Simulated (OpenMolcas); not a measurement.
**A workflow on BCl2 (SMILES Cl[B]Cl)**

We compute the energy (ROHF/STO-3G), then a single-point energy (FCI/STO-3G) of BCl2. 

The results are computed with OpenMolcas 26.06.

**1. The structure to begin with**

BCl2 has 3 atoms, charge 0, and is taken as a doublet. As SMILES, `Cl[B]Cl`. The start is not the relaxed shape. At this shape the atoms don't form one bonded unit as the SMILES string has it.

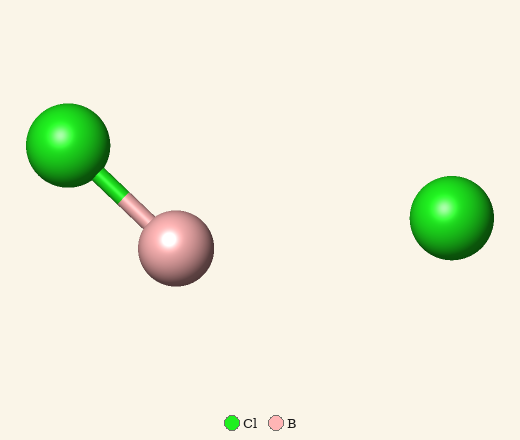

Viewed from a chosen angle; chlorine green, boron pink.

**2. The energy at ROHF/STO-3G (run 1)**

step1.input

```
&GATEWAY
BASLIB=$CurrDir
COORD
3
angstrom
Cl       1.206890      -3.000883       0.316897
B       -0.463900      -0.050300      -0.256900
Cl       0.081500       1.511100       0.213700
BASIS=STO-3G
GROUP=NoSym
&SEWARD
&SCF
UHF
SPIN=2
PRORBITALS=1 1
&RASSCF
FILEORB=$Project.UnaOrb
SPIN=2
NACTEL=1 0 0
INACTIVE=19
RAS2=1
OUTORBITALS=Canonical
ORBLISTING=Nothing
```

The basis set STO-3G is read from a file made from the Basis Set Exchange's data (not shown).

Launch:

```sh
$ export MOLCAS_MEM=1860
$ pymolcas step1.input > step1.log
```

What it wrote:

```text
--- Start Module: gateway ---

                                              &GATEWAY

                       available to each process: 1.9 GB of memory, 1 thread

 Basis Set     1 Label: CL.STO-3G
 Basis set is read from library:.
 basistype.tbl is not found

 Basis Set     2 Label: B.STO-3G
 Basis set is read from library:.
 basistype.tbl is not found

 Basis Set     3 Label: CL.STO-3G
 Basis set is read from library:.
 basistype.tbl is not found

++    Symmetry information:
      ---------------------

                    Character Table for C1

                             E
                    a        1  x, y, xy, Rz, z, xz, Ry, yz, Rx, I
--

++    Basis set information:
      ----------------------

      Basis set label: CL.STO-3G.........

      Electronic valence basis set:
      ------------------
      Associated Effective Charge  17.000000 au
      Associated Actual Charge     17.000000 au
      Nuclear Model: Point charge

      Shell  nPrim  nBasis  Cartesian Spherical Contaminant
         s       9       3        X
         p       6       2        X

      Basis set label: B.STO-3G.........

      Electronic valence basis set:
      ------------------
      Associated Effective Charge   5.000000 au
      Associated Actual Charge      5.000000 au
      Nuclear Model: Point charge

      Shell  nPrim  nBasis  Cartesian Spherical Contaminant
         s       6       2        X
         p       3       1        X

      Basis set label: CL.STO-3G.........

      Electronic valence basis set:
      ------------------
      Associated Effective Charge  17.000000 au
      Associated Actual Charge     17.000000 au
      Nuclear Model: Point charge

      Shell  nPrim  nBasis  Cartesian Spherical Contaminant
         s       9       3        X
         p       6       2        X
--

++    Molecular structure info:
      -------------------------

[... 122 lines left out ...]
++ Convergence information
[... 52 lines left out ...]
       Convergence after  47 Iterations
[... 4 lines left out ...]
 *                                                       Final Results                                                       *
[... 104 lines left out ...]
      Dipole Moment (debye):
[... 93 lines left out ...]
      Title:UHF natural orbitals
[... 17 lines left out ...]
      Convergence after 18 iterations
[... 10 lines left out ...]
      printout of CI-coefficients larger than  0.05 for root  1
[... 1 line left out ...]
      conf/sym  1     Coeff  Weight
[... 6 lines left out ...]
      *                                                    Final results                                                     *
[... 6 lines left out ...]
      RASSCF energy for state  1                   -933.39418717
[... 9 lines left out ...]
      Final state energy(ies):
      ------------------------

::    RASSCF root number  1 Total energy:   -933.39418717
      Von Neumann Entropy (Root   1) =  0.50000

      Mulliken population analysis for root number:  1
      -----------------------------------------------

++    Molecular charges:
      ------------------

      Mulliken charges per centre
      ---------------------------

                CL1     B2      CL3
      Total   17.0035  4.7618 17.2347

      N-E     -0.0035  0.2382 -0.2347

      Total electronic charge=   39.000000

      Total            charge=   -0.000000
--

      Expectation values of various properties for root number:  1
      -----------------------------------------------------------

++    Molecular properties:
      ---------------------

      Charge (e):
                      =   -0.0000
      Dipole Moment (debye):
      Origin of the operator (angstrom)=    0.4935   -0.6504    0.1943
                   X= -1.4850E-01               Y= -2.1163E-01               Z= -1.0417E-01           Total=  2.7873E-01
      Quadrupole Moment (debye*angstrom):
      Origin of the operator (angstrom)=    0.4935   -0.6504    0.1943
                  XX= -2.6789E+01              XY= -1.9703E+00              XZ=  1.7109E-01              YY= -3.1754E+01
                  YZ= -1.5430E+00              ZZ= -2.7594E+01
      In traceless form (debye*angstrom)
                  XX=  2.8847E+00              XY= -2.9555E+00              XZ=  2.5663E-01              YY= -4.5625E+00
                  YZ= -2.3145E+00              ZZ=  1.6778E+00
--

      Mulliken spin population analysis for root number:  1
      ---------------------------------------------------

++    Molecular charges:
      ------------------

      Mulliken spin population per centre
      ---------------------------

                CL1     B2      CL3
      Total    0.9945  0.0048  0.0007

      Total electronic spin=    1.000000
--

      Canonical orbitals are written to the RASORB file
      Natural orbitals for root   1 are written to the RASORB.1 file
      Spin density orbitals for root   1 are written to the SPDORB.1 file

--- Stop Module: rasscf /rc=_RC_ALL_IS_WELL_ ---
--- Module rasscf spent 1 second ---

.##################.
.# Happy landing! #.
.##################.

    Timing: Wall=5.17 User=4.23 System=0.83
```

It took 5.7 s on 1 thread of Intel Xeon Platinum 8175M at 2.50GHz (Skylake/Cascade Lake), shared host; peak memory 0.37 GiB.

**3. A single-point energy at FCI/STO-3G (run 2)**

step2.input

```
* BCl2 full CI
&GATEWAY
BASLIB=$CurrDir
COORD
3
angstrom
Cl       1.206890      -3.000883       0.316897
B       -0.463900      -0.050300      -0.256900
Cl       0.081500       1.511100       0.213700
BASIS=STO-3G
GROUP=NoSym
&SEWARD
&RASSCF
FILEORB=$CurrDir/step1.RasOrb
SPIN=2
NACTEL=17 0 0
INACTIVE=11
RAS2=12
CIROOT=3 3 1
ORBLISTING=Nothing
CIONLY
```

The basis set STO-3G is read from a file made from the Basis Set Exchange's data (not shown).

Launch:

```sh
$ export MOLCAS_MEM=1860
$ pymolcas step2.input > step2.log
```

What it wrote:

```text
--- Start Module: gateway ---

                                              &GATEWAY

                       available to each process: 1.9 GB of memory, 1 thread

 Basis Set     1 Label: CL.STO-3G
 Basis set is read from library:.
 basistype.tbl is not found

 Basis Set     2 Label: B.STO-3G
 Basis set is read from library:.
 basistype.tbl is not found

 Basis Set     3 Label: CL.STO-3G
 Basis set is read from library:.
 basistype.tbl is not found

++    Symmetry information:
      ---------------------

                    Character Table for C1

                             E
                    a        1  x, y, xy, Rz, z, xz, Ry, yz, Rx, I
--

++    Basis set information:
      ----------------------

      Basis set label: CL.STO-3G.........

      Electronic valence basis set:
      ------------------
      Associated Effective Charge  17.000000 au
      Associated Actual Charge     17.000000 au
      Nuclear Model: Point charge

      Shell  nPrim  nBasis  Cartesian Spherical Contaminant
         s       9       3        X
         p       6       2        X

      Basis set label: B.STO-3G.........

      Electronic valence basis set:
      ------------------
      Associated Effective Charge   5.000000 au
      Associated Actual Charge      5.000000 au
      Nuclear Model: Point charge

      Shell  nPrim  nBasis  Cartesian Spherical Contaminant
         s       6       2        X
         p       3       1        X

      Basis set label: CL.STO-3G.........

      Electronic valence basis set:
      ------------------
      Associated Effective Charge  17.000000 au
      Associated Actual Charge     17.000000 au
      Nuclear Model: Point charge

      Shell  nPrim  nBasis  Cartesian Spherical Contaminant
         s       9       3        X
         p       6       2        X
--

++    Molecular structure info:
      -------------------------

[... 119 lines left out ...]
      weights                                0.333 0.333 0.333
[... 42 lines left out ...]
      printout of CI-coefficients larger than  0.05 for root  1
[... 1 line left out ...]
      conf/sym  111111111111     Coeff  Weight
[... 9 lines left out ...]
      energy=    -933.457305
[... 8 lines left out ...]
      printout of CI-coefficients larger than  0.05 for root  3
[... 1 line left out ...]
      conf/sym  111111111111     Coeff  Weight
[... 10 lines left out ...]
      Natural orbitals and occupation numbers for root  2
[... 8 lines left out ...]
      *                                                    Final results                                                     *
[... 6 lines left out ...]
      RASSCF energy for state  3                   -933.45713480
[... 12 lines left out ...]
::    RASSCF root number  1 Total energy:   -933.45920338
[... 1 line left out ...]
::    RASSCF root number  3 Total energy:   -933.45713480
[... 29 lines left out ...]
      Dipole Moment (debye):
[... 55 lines left out ...]
      Dipole Moment (debye):
[... 23 lines left out ...]
      Total electronic spin=    1.000000
--

      Von Neumann Entropy (Root   3) =  1.05143

      Mulliken population analysis for root number:  3
      -----------------------------------------------

++    Molecular charges:
      ------------------

      Mulliken charges per centre
      ---------------------------

                CL1     B2      CL3
      Total   16.9988  4.8237 17.1775

      N-E      0.0012  0.1763 -0.1775

      Total electronic charge=   39.000000

      Total            charge=   -0.000000
--

      Expectation values of various properties for root number:  3
      -----------------------------------------------------------

++    Molecular properties:
      ---------------------

      Charge (e):
                      =   -0.0000
      Dipole Moment (debye):
      Origin of the operator (angstrom)=    0.4935   -0.6504    0.1943
                   X= -6.1079E-02               Y= -2.5244E-01               Z= -6.1407E-02           Total=  2.6688E-01
      Quadrupole Moment (debye*angstrom):
      Origin of the operator (angstrom)=    0.4935   -0.6504    0.1943
                  XX= -2.7479E+01              XY= -3.1841E-01              XZ=  2.1364E-02              YY= -3.0038E+01
                  YZ= -4.4784E-01              ZZ= -2.7623E+01
      In traceless form (debye*angstrom)
                  XX=  1.3518E+00              XY= -4.7761E-01              XZ=  3.2046E-02              YY= -2.4875E+00
                  YZ= -6.7175E-01              ZZ=  1.1357E+00
--

      Mulliken spin population analysis for root number:  3
      ---------------------------------------------------

++    Molecular charges:
      ------------------

      Mulliken spin population per centre
      ---------------------------

                CL1     B2      CL3
      Total    0.9990  0.0010  0.0000

      Total electronic spin=    1.000000
--

      Average orbitals are written to the RASORB file
      Natural orbitals for root   1 are written to the RASORB.1 file
      Natural orbitals for root   2 are written to the RASORB.2 file
      Natural orbitals for root   3 are written to the RASORB.3 file
      Spin density orbitals for root   1 are written to the SPDORB.1 file
      Spin density orbitals for root   2 are written to the SPDORB.2 file
      Spin density orbitals for root   3 are written to the SPDORB.3 file

--- Stop Module: rasscf /rc=_RC_ALL_IS_WELL_ ---
           step2.SpdOrb.1 step2.SpdOrb.2 step2.SpdOrb.3 xmldump
--- Module rasscf spent 30 seconds ---

.##################.
.# Happy landing! #.
.##################.

    Timing: Wall=32.54 User=31.15 System=1.32
```

Wall time 33 s (1 thread of Intel Xeon Platinum 8175M at 2.50GHz (Skylake/Cascade Lake), shared host); peak memory 0.37 GiB.

The roots found:

| excited state | energy (eV) |
| --- | --- |
| 1 | 0.052 |
| 2 | 0.056 |

**4. Summary of results**

| quantity | value |
| --- | --- |
| run 1, ROHF/STO-3G: total energy | -933.39419 Eh |
| run 1, ROHF/STO-3G: dipole moment | 0.28 D |
| run 2, FCI/STO-3G: total energy | -933.45920 Eh |
| run 2, FCI/STO-3G: lowest excitation energy within this active space | 0.05 eV |

Mulliken charges (run 1, ROHF/STO-3G) run from -0.23 on Cl3 to +0.24 on B2.
